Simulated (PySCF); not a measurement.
# One shape, several levels: LiBr (SMILES [Li][Br])

We compute a comparison of 6 runs (HF/3-21G, B2PLYP/aug-cc-pVTZ, B3LYP/aug-cc-pVTZ, BLYP/aug-cc-pVTZ, M06-2X/aug-cc-pVTZ, PBE/aug-cc-pVTZ) of LiBr. 

Program for the calculation: PySCF 2.14.0.

2 further runs of the same task are left out: 2 set aside as unsound or not needed.

**1. The structure to begin with**

The species is LiBr (2 atoms), meant as a singlet with charge 0. As SMILES, `[Li][Br]`. The coordinates come from a PBE0-D4/def2-TZVP relaxation.

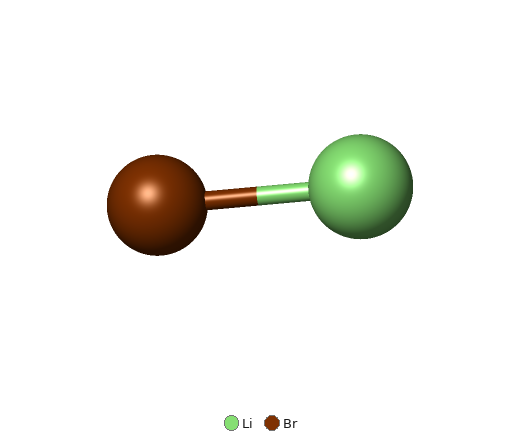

Viewed from a chosen angle; lithium green, bromine brown.

**2. A single-point energy at HF/3-21G (run 1)**

job.py

```python
from pyscf import gto

mol = gto.Mole()
mol.atom = '''
Li  -0.910300   0.277700  -0.476100
Br   0.939700  -0.337900   0.480100
'''
mol.verbose = 3
mol.spin = 0
mol.basis = '3-21g'
mol.max_memory = 1860
mol.build()

hf = mol.RHF()
hf.conv_tol = 1e-10
hf.kernel()
if not hf.converged:
    hf = hf.newton().run(hf.mo_coeff, hf.mo_occ)

e_final = hf.e_tot
print('Final energy', e_final)
```

Started as:

```console
$ OMP_NUM_THREADS=1 python job.py
```

Standard output:

```text
converged SCF energy = -2567.53274627714
Final energy -2567.5327462771384
```

It took 1.9 s on 1 thread of Intel Xeon at 2.50GHz (Skylake/Cascade Lake), shared host; peak memory 0.12 GiB.

**3. A single-point energy at B2PLYP/aug-cc-pVTZ (run 2)**

calc.py

```python
# [Li][Br]
from pyscf import gto, dft, mp

mol = gto.M(
    atom=[
    ('Li', (-0.910300, 0.277700, -0.476100)),
    ('Br', (0.939700, -0.337900, 0.480100)),
],
    basis='aug-cc-pvtz',
    max_memory=1860,
    verbose=3,
)

mf = dft.RKS(mol)
mf.xc = '0.53*HF + 0.47*B88, 0.73*LYP'
mf.grids.level = 5
mf.conv_tol = 1e-10
mf.kernel()
if not mf.converged:
    mf = mf.newton().run(mf.mo_coeff, mf.mo_occ)

pt = mp.MP2(mf, frozen=9).run()
etot = mf.e_tot + 0.27 * pt.e_corr
print('PT2 part  %.8f' % (0.27 * pt.e_corr))
print(f'total energy: {etot:.8f} hartree')
```

Started as:

```console
$ OMP_NUM_THREADS=1 python calc.py
```

Standard output:

```text
converged SCF energy = -2581.31413316128
E(RMP2) = -2581.62087748923  E_corr = -0.306744327958
E(SCS-RMP2) = -2581.60732642075  E_corr = -0.293193259476587
PT2 part  -0.08282097
total energy: -2581.39695413 hartree
```

Wall time 23 s (1 thread of Intel Xeon at 2.50GHz (Skylake/Cascade Lake), shared host); peak memory 0.51 GiB.

Runs 3 to 5 aren't shown in full; the table further down has their settings and results.

**4. A single-point energy at PBE/aug-cc-pVTZ (run 6)**

job.py

```python
from pyscf import gto, dft

mol = gto.M(
    atom='''
Li      -0.910300       0.277700      -0.476100
Br       0.939700      -0.337900       0.480100
''',
    basis='aug-cc-pvtz',
    verbose=3,
    max_memory=1860,
)

mf = dft.RKS(mol)
mf.xc = 'pbe'
mf.grids.level = 5
mf.conv_tol = 1e-10
mf.kernel()
if not mf.converged:
    mf = mf.newton().run(mf.mo_coeff, mf.mo_occ)

e_final = mf.e_tot
print('E(%s) = %.9f' % ('PBE', e_final))
```

Started as:

```console
$ OMP_NUM_THREADS=1 python job.py
```

Standard output:

```text
converged SCF energy = -2581.38688659351
E(PBE) = -2581.386886594
```

Run time: 19 s. Hardware: 1 thread of Intel Xeon at 2.50GHz (Skylake/Cascade Lake), shared host; peak memory 0.51 GiB.

**5. Overview of the runs**

| run | level | frozen core orbitals | integration grid | energy (Eh) | dipole moment (D) | HOMO energy (eV) | LUMO energy (eV) | wall time |
| --- | --- | --- | --- | --- | --- | --- | --- | --- |
| 1 | HF/3-21G | – | – | -2567.532746 | 7.34 | -9.26 | -0.26 | 1.9 s |
| 2 | B2PLYP/aug-cc-pVTZ | 9 | 5 | -2581.396954 | 7.24 | -7.84 | -1.10 | 23 s |
| 3 | B3LYP/aug-cc-pVTZ | – | 5 | -2581.838500 | 7.08 | -6.59 | -1.72 | 19 s |
| 4 | BLYP/aug-cc-pVTZ | – | 5 | -2581.823567 | 6.93 | -5.50 | -2.02 | 20 s |
| 5 | M06-2X/aug-cc-pVTZ | – | 5 | -2581.841744 | 7.19 | -8.00 | -1.56 | 27 s |
| 6 | PBE/aug-cc-pVTZ | – | 5 | -2581.386887 | 6.95 | -5.64 | -1.90 | 19 s |

**6. What came out**

| quantity | value |
| --- | --- |
| run 6: total energy | -2581.38689 Eh |
| run 6: dipole moment | 6.95 D |
| run 6: HOMO energy | -5.64 eV |
| run 6: LUMO energy | -1.90 eV |
| run 6: HOMO–LUMO gap | 3.74 eV |

In words: The dipole moment (its size) runs from 6.93 D (BLYP/aug-cc-pVTZ) to 7.34 D (HF/3-21G). The two ends differ in method and basis. The HOMO–LUMO gap runs from 3.48 eV (BLYP/aug-cc-pVTZ) to 8.99 eV (HF/3-21G). Totals of different functionals can't be ranked against each other. All runs together took 1.8 min, the longest 27 s.
